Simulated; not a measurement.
```xyz
5
charge 0, multiplicity 2
C    -0.1781    0.3940   -0.3572
C     0.2692   -0.5053    0.4868
Al    0.9076   -1.8653    1.7403
F    -1.3409    0.2834   -1.0193
H     0.3367    1.3196   -0.6117
```

Describe the molecule in this file.

Formula C₂HAlF. This geometry has Cs symmetry. It is an open-shell species. All atoms lie on one plane. Coordination: 1 C trigonal planar; 1 C linear.

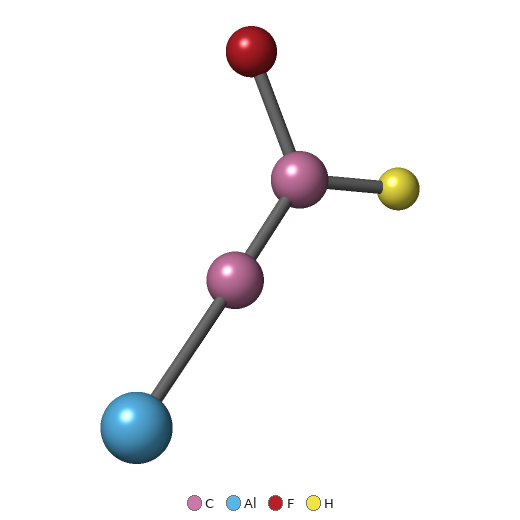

Source: calculation with the program.

Run time: the r2SCAN-D4/def2-TZVPP run behind this (5 atoms in its input) took 13 s of wall time on 2 threads of Arm Neoverse V1. The host was shared with other jobs. The program was a development build.
